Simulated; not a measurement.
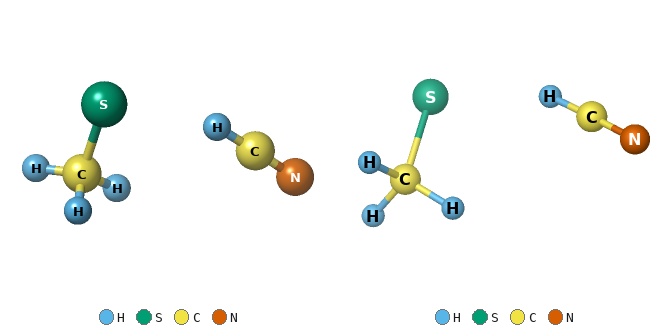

The same structure drawn twice, from different directions.

Charge 0, doublet. Computed geometry: PBE0-D4/def2-TZVP optimisation.

Describe the molecule.

Formula C2H4NS. Judged by distances it falls into 2 fragments: CHN, CH3S. This geometry has C1 symmetry. It is an open-shell species. Coordination: 1 C tetrahedral; 1 C linear.

Time and hardware: the PBE0-D4/def2-TZVP run behind this (8 atoms in its input) took 1.7 min of wall time on 4 threads (processor not recorded). The program was a development build.
